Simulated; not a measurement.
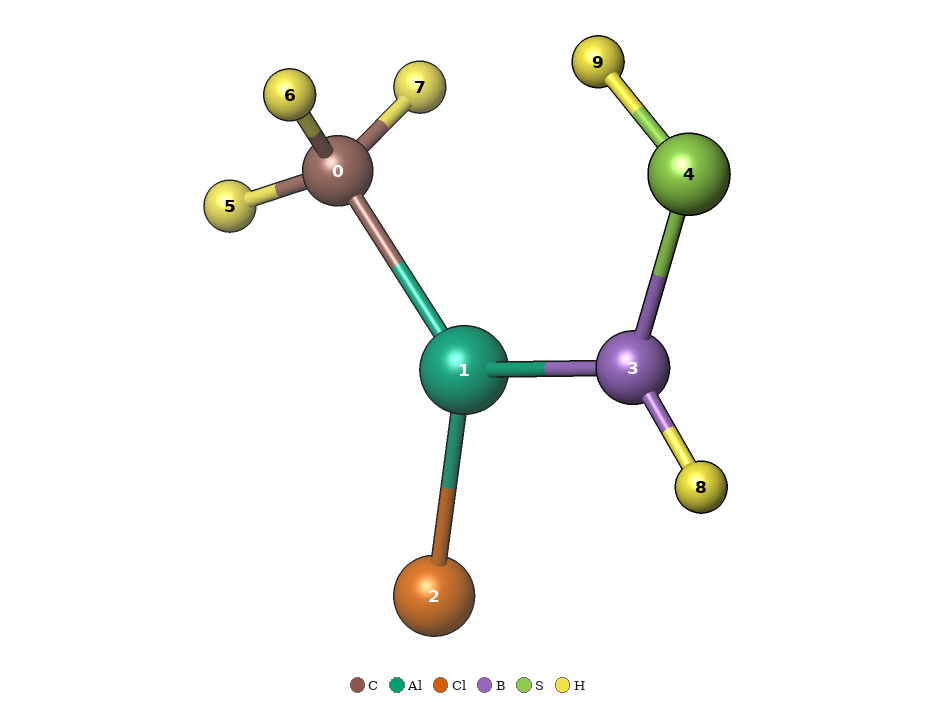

The picture shows the input geometry. Atoms are numbered from 0, in the order of the input.

Input:

```yaml
crystal:
  periodic: [false, false, false]
  atoms:
    - {symbol: C, position_ang: [-0.223909, -1.504655, -0.675060]}
    - {symbol: Al, position_ang: [0.414275, -0.374337, 0.777225]}
    - {symbol: Cl, position_ang: [1.464952, -1.326410, 2.343450]}
    - {symbol: B, position_ang: [0.160330, 1.727937, 0.819921]}
    - {symbol: S, position_ang: [-0.452867, 2.588758, -0.593547]}
    - {symbol: H, position_ang: [-0.291878, -2.551643, -0.371058]}
    - {symbol: H, position_ang: [-1.204916, -1.191291, -1.044946]}
    - {symbol: H, position_ang: [0.466296, -1.459166, -1.525424]}
    - {symbol: H, position_ang: [0.399117, 2.468784, 1.726945]}
    - {symbol: H, position_ang: [-0.648399, 1.570923, -1.454407]}
basis:
  gaussian: {orbitals: "6-31G*"}
hamiltonian: {xc: {name: r2SCAN}, dispersion: d3bj}
md: {timestep: 1 fs, n_steps: 20, ensemble: nvt_langevin, temperature: 700, initial_velocities: maxwell_boltzmann, friction: 0.01, seed: 999}
```

It was started with:

```sh
dft run in.yaml --threads 4 --pin off --events-out ev --progress --plain --max-ram 10444MiB
```

What the program printed (its end):

```
mean field -31747.03829757 eV, -1166.6821385202 hartree, gradient 2.6e-5 eV, S^2 0.000000; 1 other end points of the search recorded, 0 dependent functions left out
the calculation of the forces begins
reference -31747.03830886 eV, -1166.6821389353 hartree; 31, 31 occupied and 66, 66 virtual orbitals, 1173 factors
md step    20: t =    20.00 fs  T =   492.2 K  F+E_penalty+E_count = -31747.11148252 eV  E_kin = 0.636265 eV  (30 SCF iters, 3 dispersion substeps)
Total energy: -31747.11149381 eV, -1166.6848284326 hartree
Atom 0 at    -0.104954    -1.495198    -0.792921 Å, force    -0.264408     1.046013    -0.504517 eV/Å
Atom 1 at     0.437983    -0.410347     0.709433 Å, force     0.023434    -0.136047    -0.571866 eV/Å
Atom 2 at     1.496074    -1.218979     2.282411 Å, force     0.548289    -0.517836     0.824595 eV/Å
Atom 3 at     0.002948     1.600517     0.839732 Å, force    -0.512285     1.063322    -0.363119 eV/Å
Atom 4 at    -0.478021     2.581544    -0.587693 Å, force     0.098681    -0.842050    -0.254594 eV/Å
Atom 5 at     0.149334    -2.537725    -0.867886 Å, force     0.517292    -0.467952    -0.183938 eV/Å
Atom 6 at    -1.179721    -1.482046    -0.674785 Å, force    -0.975742    -0.130224     0.177547 eV/Å
Atom 7 at    -0.010764    -0.948488    -1.760276 Å, force     0.396221    -0.514564     0.318592 eV/Å
Atom 8 at    -0.038624     2.323106     1.783373 Å, force     0.172225    -0.032198     0.369282 eV/Å
Atom 9 at    -0.466832     1.589020    -1.540341 Å, force    -0.003704     0.531535     0.188018 eV/Å
Dipole moment:    -0.251086    -0.049454    -0.438945 e Å
```

Self-consistency was reached.

Cost: the run behind this (10 atoms in its input) took 81 s (wall time) on 4 threads of Arm Neoverse N1. The host was shared, and the program was a development build.
